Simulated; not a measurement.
# Layer-resolved density of states of WSi₂N₄ bilayer

The density of states of WSi₂N₄ bilayer, projected onto the atoms of each layer (PBE-D3(BJ), 18 × 18 k-points in the plane). Symbols along the top name the layers, the dashed line is the valence edge. The brightest or darkest 1 % of values share one colour.

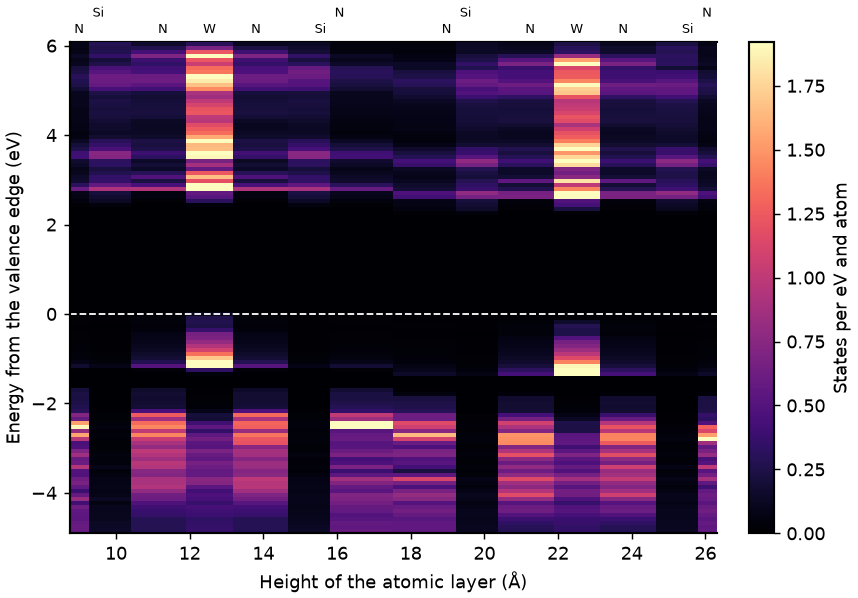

On this mesh of k-points the gap is 2.23 eV, and no layer has states in it. In the top 1 eV of the valence band the W layer at 12.5 Å has the most states per atom (0.71 per eV), in the lowest 1 eV of the conduction band the W layer at 22.5 Å (1.18). Spin–orbit coupling is left out. The sheet is a model: the run doesn't tell whether it can be made.

Values given without a source come from calculations.

The run (SCF, bands and DOS, PBE-D3(BJ), Si2WN4, 14 atoms, k-mesh 18×18×1, cutoff 420 eV) took 52 s on 4 threads of Intel Xeon at 2.50GHz (Skylake/Cascade Lake), shared host.
